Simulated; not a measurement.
# Si: one candidate of a structure search

Where does this trial cell of Si go when cell and atoms are let free?

Method: DFT PBE, scalar-relativistic, plane waves, PAW.

## 1. Starting point

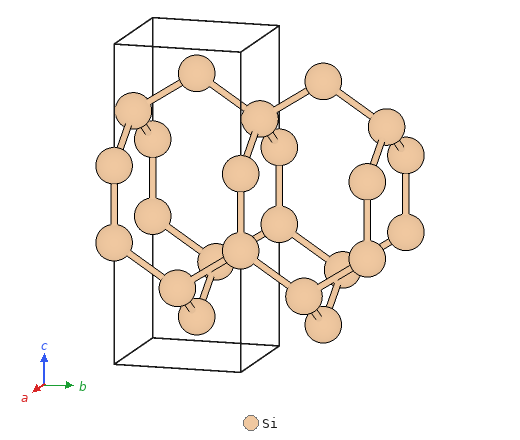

Start, viewed slightly off an axis; silicon light orange. 1×2×1 cells are drawn. Atoms on the faces are drawn again on the opposite ones. The cell drawn here is the conventional one.

Coordinates:

```
CELL_PARAMETERS angstrom
-1.79267 1.79267 4.43628
1.79267 -1.79267 4.43628
1.79267 1.79267 -4.43628
ATOMIC_POSITIONS crystal
Si 0.37990 0.37990 0.00000
Si 0.75000 0.25000 0.50000
Si 0.62010 0.62010 0.00000
```

The cell is invented: 3-, 4-connected net of one element (I-4m2, No. 119). Lengths come from tabulated atomic sizes and are only a guess.

## 2. The guess as it stands, on a coarse mesh

input.yaml

```yaml
crystal:
  lattice:
    - [-1.79267135, 1.79267135, 4.43627518]
    - [1.79267135, -1.79267135, 4.43627518]
    - [1.79267135, 1.79267135, -4.43627518]
  atoms:
    - { symbol: Si, position: [0.37989923, 0.37989923, 0.0] }
    - { symbol: Si, position: [0.75, 0.25, 0.5] }
    - { symbol: Si, position: [0.62010077, 0.62010077, 0.0] }
basis:
  ecutwfc: 420
kpoints:
  mp_grid: { grid: [6, 6, 6] }
hamiltonian:
  xc: pbe
scf:
  occupations: { method: gaussian, width: 0.1 }
  lower_state_search: "off"
output:
  forces: true
  stress: true
  eigenvalues: true
```

Launch:

```bash
> dft run input.yaml --threads 1 --pin off --max-ram 2560MiB --backend cpu --events-out ev --progress --plain --runs-dir out
```

Output (excerpt; [...] marks lines left out):

```text
[...]
SCF converged after 6 iterations
Free energy (F): -1904.566509 eV
[...]
E sigma→0 (E₀):  -1904.560260 eV
Entropy (-TS):   -0.012498 eV (-4.166 meV/atom)
Fermi energy:    6.676125 eV
[...]
--- Forces (eV/Å), atoms counted from 1 ---
  atom   1  Si     0.00000000     0.00000000     1.14501419
  atom   2  Si    -0.00000000     0.00000000    -0.00000000
  atom   3  Si    -0.00000000     0.00000000    -1.14501419
[...]
--- Stress (GPa, compression-positive) ---
       19.560957       0.000000      -0.000000
        0.000000      19.560957       0.000000
       -0.000000       0.000000      42.184825
  P = ⅓ Tr σ = 27.1022 GPa (271.022 kbar)
--- Band table (eV; the first three rows and the last of 30) ---
  k-point 0: bands = ["-6.2438", "0.4226", "0.7796", "4.2998", "4.2998", "7.4715", "7.4715", "7.6913", "8.9841", "10.9137"]
[...]
```

Wall time 1.4 s (1 thread of Arm Neoverse V2, shared host); peak memory 0.29 GiB.

The probe gives pressure 27.1 GPa, largest force 1.15 eV/Å, gap on this mesh none (metal). A cheap, loose relaxation comes first.

(Continued in part 2 of 3.)
